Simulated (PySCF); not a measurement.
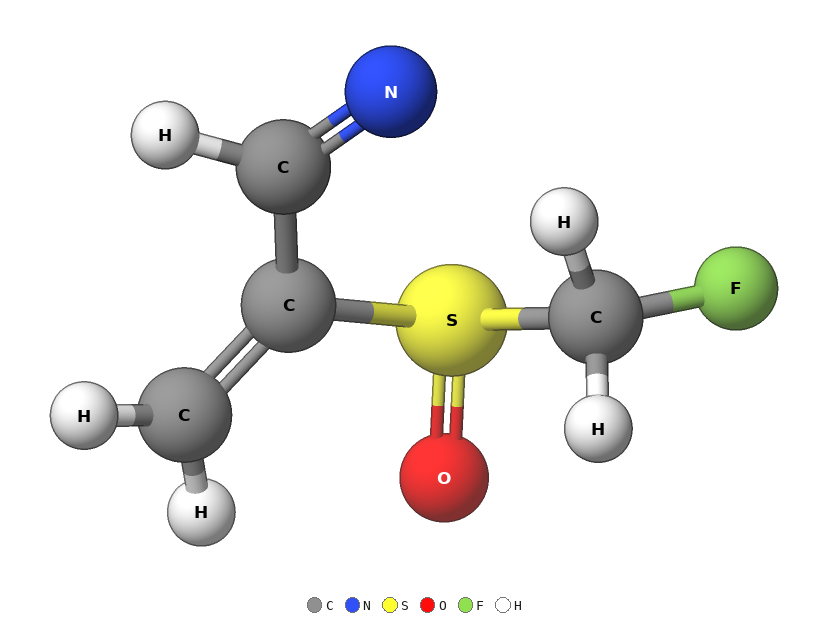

Charge 0, doublet. The computed structure is the end point of a GFN2-xTB optimisation. No frequency run is at hand to confirm it as a minimum. Level of theory: UKS B3LYP, pcH-1 on C F H N O S, non-relativistic (PySCF 2.14.0).

Q: What is the isotropic g value?

A: 2.00286.

Q: Give the ⟨S²⟩ of the determinant at this level.

A: 0.760.

Timing: the PySCF run behind this (13 atoms in its input) needed 86 s of wall time on one thread of Arm Neoverse V2, with a peak memory of 1 GiB. The host was shared with other jobs.
